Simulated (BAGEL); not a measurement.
# BSiH5Cl− (SMILES [BH3-][SiH2]Cl) at HF/3-21G (density fitting with qzvpp-jkfit)

Aim: the energy change on altering one bond length of BSiH5Cl− at HF/3-21G (density fitting with qzvpp-jkfit), from 2 runs. 

The results are computed with BAGEL 1.2.2.

2 further runs of the same task are left out: 1 that didn't finish, 1 set aside as unsound or not needed.

## 1. The molecule

The species is BSiH5Cl− (8 atoms), meant as a singlet with charge -1. SMILES: `[BH3-][SiH2]Cl`. The shape is that of a GFN2-xTB optimisation.

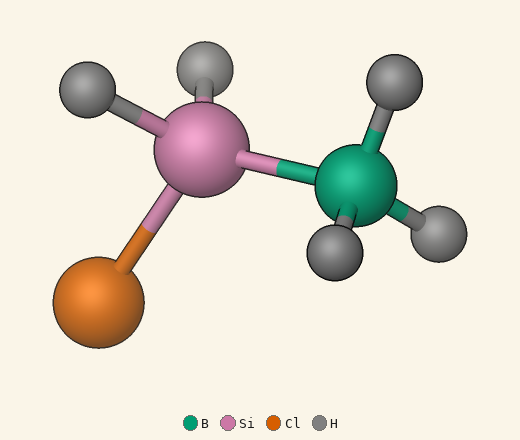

Viewed from a chosen angle; boron teal, silicon pink, chlorine orange, hydrogen grey.

## 2. The energy at HF/3-21G (density fitting with qzvpp-jkfit)

Input file input.json:

```json
{ "bagel" : [

{
  "title" : "molecule",
  "basis" : "3-21g",
  "df_basis" : "qzvpp-jkfit",
  "angstrom" : true,
  "geometry" : [
    { "atom" : "B", "xyz" : [       0.867510,       0.762590,       0.000560 ] },
    { "atom" : "Si", "xyz" : [      -0.677200,      -0.448850,       0.041550 ] },
    { "atom" : "Cl", "xyz" : [      -0.450770,      -2.482050,      -0.598760 ] },
    { "atom" : "H", "xyz" : [       1.298070,       0.924190,      -1.126120 ] },
    { "atom" : "H", "xyz" : [       1.771250,       0.386630,       0.723660 ] },
    { "atom" : "H", "xyz" : [       0.460270,       1.842490,       0.418370 ] },
    { "atom" : "H", "xyz" : [      -1.370130,      -0.792710,       1.318910 ] },
    { "atom" : "H", "xyz" : [      -1.899000,      -0.192280,      -0.778170 ] }
  ]
},

{
  "title" : "hf",
  "charge" : -1
},

{
  "title" : "print",
  "file" : "orbitals.molden",
  "orbitals" : true
}

]}
```

On the command line:

```
$ BAGEL_NUM_THREADS=1 BAGEL input.json > input.out
```

The log of the run:

```text
* using 1 threads per process

  ===============================================================
  ===============================================================

  *** Geometry ***

  { "atom" : "B", "xyz" : [      1.639356,      1.441086,      0.001058 ] },
  { "atom" : "Si", "xyz" : [     -1.279723,     -0.848204,      0.078518 ] },
  { "atom" : "Cl", "xyz" : [     -0.851832,     -4.690395,     -1.131492 ] },
  { "atom" : "H", "xyz" : [      2.452997,      1.746466,     -2.128058 ] },
  { "atom" : "H", "xyz" : [      3.347177,      0.730625,      1.367519 ] },
  { "atom" : "H", "xyz" : [      0.869784,      3.481801,      0.790605 ] },
  { "atom" : "H", "xyz" : [     -2.589170,     -1.498005,      2.492379 ] },
  { "atom" : "H", "xyz" : [     -3.588590,     -0.363357,     -1.470528 ] },

  Number of auxiliary basis functions:      421

  Since a DF basis is specified, we compute 2- and 3-index integrals:
    o Being stored without compression. Storage requirement is 0.007 GB

  Number of basis functions:       45
  Number of electrons      :       41

    * METHOD: MOLECULE                             0.12

  *** RHF ***

  === Nuclear Repulsion ===
   132.0496755985

      * DIIS with orbital gradients will be used.

  === RHF iteration (3-21g) ===
      0       -772.13220593          0.01381180           0.03
      1       -772.18255023          0.00360549           0.03
      2       -772.18689583          0.00085326           0.03
      3       -772.18718870          0.00008385           0.03
      4       -772.18719277          0.00002462           0.03
      5       -772.18719311          0.00000509           0.03
      6       -772.18719313          0.00000140           0.03
      7       -772.18719313          0.00000022           0.03
      8       -772.18719313          0.00000006           0.03
      9       -772.18719313          0.00000001           0.03
     10       -772.18719313          0.00000000           0.03
    * SCF iteration converged.

    * Permanent dipole moment:
           (    1.096850,     0.924292,    -0.010540) a.u.

    * METHOD: HF                                   0.38

    * METHOD: PRINT                                0.00

  ===============================================================
```

Run time: 0.66 s. Hardware: 1 thread of Arm Neoverse V2, shared host.

## 3. The distorted shape

Input file input.json:

```json
{ "bagel" : [

{
  "title" : "molecule",
  "basis" : "3-21g",
  "df_basis" : "qzvpp-jkfit",
  "angstrom" : true,
  "geometry" : [
    { "atom" : "B", "xyz" : [       2.721134,       2.216296,      -0.048627 ] },
    { "atom" : "Si", "xyz" : [      -0.677200,      -0.448850,       0.041550 ] },
    { "atom" : "Cl", "xyz" : [      -0.450770,      -2.482050,      -0.598760 ] },
    { "atom" : "H", "xyz" : [       3.151694,       2.377896,      -1.175307 ] },
    { "atom" : "H", "xyz" : [       3.624874,       1.840336,       0.674473 ] },
    { "atom" : "H", "xyz" : [       2.313894,       3.296196,       0.369183 ] },
    { "atom" : "H", "xyz" : [      -1.370130,      -0.792710,       1.318910 ] },
    { "atom" : "H", "xyz" : [      -1.899000,      -0.192280,      -0.778170 ] }
  ]
},

{
  "title" : "hf",
  "charge" : -1
},

{
  "title" : "print",
  "file" : "orbitals.molden",
  "orbitals" : true
}

]}
```

On the command line:

```
$ BAGEL_NUM_THREADS=1 BAGEL input.json > input.out
```

The log of the run:

```text
* using 1 threads per process

  ===============================================================
  ===============================================================

  *** Geometry ***

  { "atom" : "B", "xyz" : [      5.142198,      4.188192,     -0.091892 ] },
  { "atom" : "Si", "xyz" : [     -1.279723,     -0.848204,      0.078518 ] },
  { "atom" : "Cl", "xyz" : [     -0.851832,     -4.690395,     -1.131492 ] },
  { "atom" : "H", "xyz" : [      5.955838,      4.493572,     -2.221008 ] },
  { "atom" : "H", "xyz" : [      6.850019,      3.477731,      1.274569 ] },
  { "atom" : "H", "xyz" : [      4.372626,      6.228908,      0.697655 ] },
  { "atom" : "H", "xyz" : [     -2.589170,     -1.498005,      2.492379 ] },
  { "atom" : "H", "xyz" : [     -3.588590,     -0.363357,     -1.470528 ] },

  Number of auxiliary basis functions:      421

  Since a DF basis is specified, we compute 2- and 3-index integrals:
    o Being stored without compression. Storage requirement is 0.007 GB

  Number of basis functions:       45
  Number of electrons      :       41

    * METHOD: MOLECULE                             0.12

  *** RHF ***

  === Nuclear Repulsion ===
   109.7764355199

      * DIIS with orbital gradients will be used.

  === RHF iteration (3-21g) ===
      0       -772.05378668          0.00998988           0.03
      1       -772.09221111          0.00312127           0.03
      2       -772.09623233          0.00098777           0.03
      3       -772.09679023          0.00015150           0.03
      4       -772.09681238          0.00003158           0.03
      5       -772.09681344          0.00001002           0.03
      6       -772.09681355          0.00000293           0.03
      7       -772.09681356          0.00000062           0.03
      8       -772.09681356          0.00000017           0.03
      9       -772.09681356          0.00000008           0.03
     10       -772.09681356          0.00000003           0.03
     11       -772.09681356          0.00000001           0.03
    * SCF iteration converged.

    * Permanent dipole moment:
           (   -0.202878,    -0.230313,    -0.015666) a.u.

    * METHOD: HF                                   0.41

    * METHOD: PRINT                                0.00

  ===============================================================
```

Run time: 0.68 s. Hardware: 1 thread of Arm Neoverse V2, shared host.

## 4. What came out

Level: HF/3-21G (density fitting with qzvpp-jkfit).

| quantity | value |
| --- | --- |
| first shape: total energy | -772.18719 Eh |
| first shape: HOMO energy | -5.37 eV |
| first shape: LUMO energy | 8.39 eV |
| first shape: HOMO–LUMO gap (to an unbound level, set by the basis) | 13.76 eV |
| distorted shape: total energy | -772.09681 Eh |
| distorted shape: HOMO energy | -2.75 eV |
| distorted shape: LUMO energy | 4.96 eV |
| distorted shape: HOMO–LUMO gap (to an unbound level, set by the basis) | 7.71 eV |
| energy change with the B1–Si2 bond stretched from 1.964 to 4.320 Å | 2.459 eV |

What this shows: With the B1–Si2 bond stretched from 1.964 to 4.320 Å the energy rises by 2.46 eV (237 kJ/mol). The first shape isn't relaxed at this level, so the change isn't measured from a minimum.
